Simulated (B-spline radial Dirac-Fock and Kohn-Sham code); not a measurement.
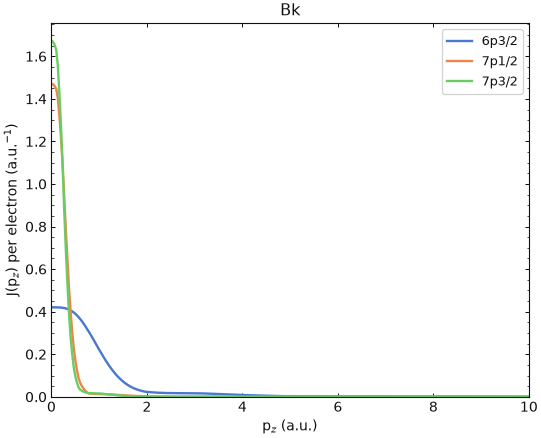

Compton profiles of the subshells 6p3/2, 7p1/2 and 7p3/2, per electron. It refers to neutral berkelium in the configuration [Rn] 5f9 7s1 7p1, which is not the ground configuration. Method: the impulse approximation on Dirac–Fock orbitals (average of configuration) (computed with a B-spline radial atomic code). Open shells are averaged over j.

Question: Which of the subshells shown has the highest J(0), and what does that say?

Answer: 7p3/2, J(0) = 1.67 a.u.⁻¹. J(0) is half the mean of 1/p, so of those shown it has the most weight at low momentum.

Question: Which of them has the largest mean momentum?

Answer: 6p3/2, ⟨p⟩ = 2.02 a.u.
